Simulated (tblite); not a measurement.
```xyz
21
charge 0, multiplicity 1
F    -1.8251   -2.4764    0.5617
C    -1.9822   -1.5772   -0.4771
C    -1.9404   -0.1750    0.0341
C    -3.0729    0.6617    0.1624
C    -2.7593    1.8782    0.6791
S    -1.0843    2.0185    1.0255
C    -0.7794    0.4181    0.4541
Si    0.8878   -0.4141    0.5451
O     2.0125    0.6653    1.0509
C     3.1702    0.5636    0.2785
C     2.7851   -0.0595   -1.0794
O     1.5595   -0.7188   -0.9239
H    -1.1598   -1.7696   -1.1724
H    -2.9453   -1.8086   -0.9423
H    -4.0683    0.3669   -0.1187
H    -3.4150    2.7018    0.8800
H     0.8977   -1.6369    1.3380
H     3.8876   -0.0791    0.7990
H     3.6013    1.5596    0.1596
H     3.5358   -0.7810   -1.4100
H     2.6678    0.7133   -1.8456
```

Work out the structure from the coordinates.

It has 21 atoms: 7 carbon, 9 hydrogen, 1 fluorine, 2 oxygen, 1 sulfur and 1 silicon (C₇H₉FO₂SSi). As SMILES it reads `FCc1ccsc1[SiH]1OCCO1`. Independent rings (smallest set): 2 of 5 members, 1 of them aromatic. Among its groups: C–F bond, Si–H bond, Si–O bond. The point group is C1. Coordination: 3 C tetrahedral; 4 C trigonal planar; 1 S bent; 1 Si tetrahedral; 2 O bent.

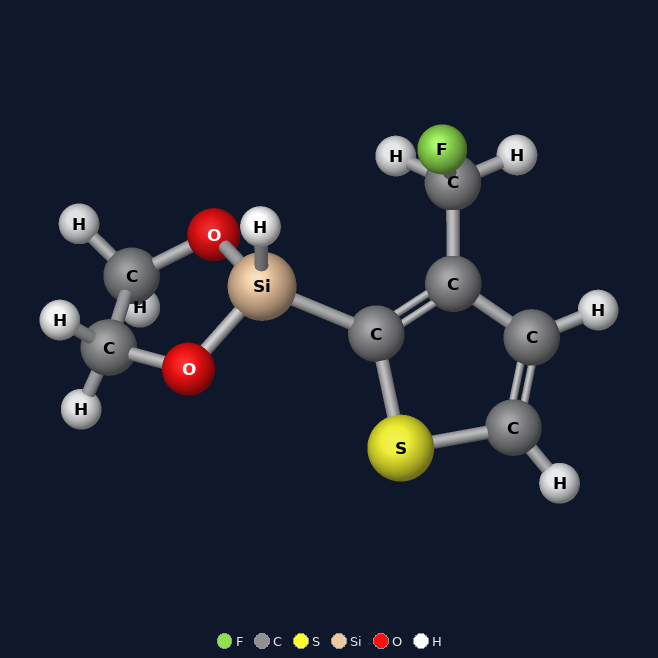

Source: calculation with tblite.

The GFN2-xTB harmonic vibrations run behind this (21 atoms in its input) took 20 s on 2 threads of Intel Xeon at 2.5 GHz, with a peak memory of 0.18 GiB. The host was shared with other jobs.
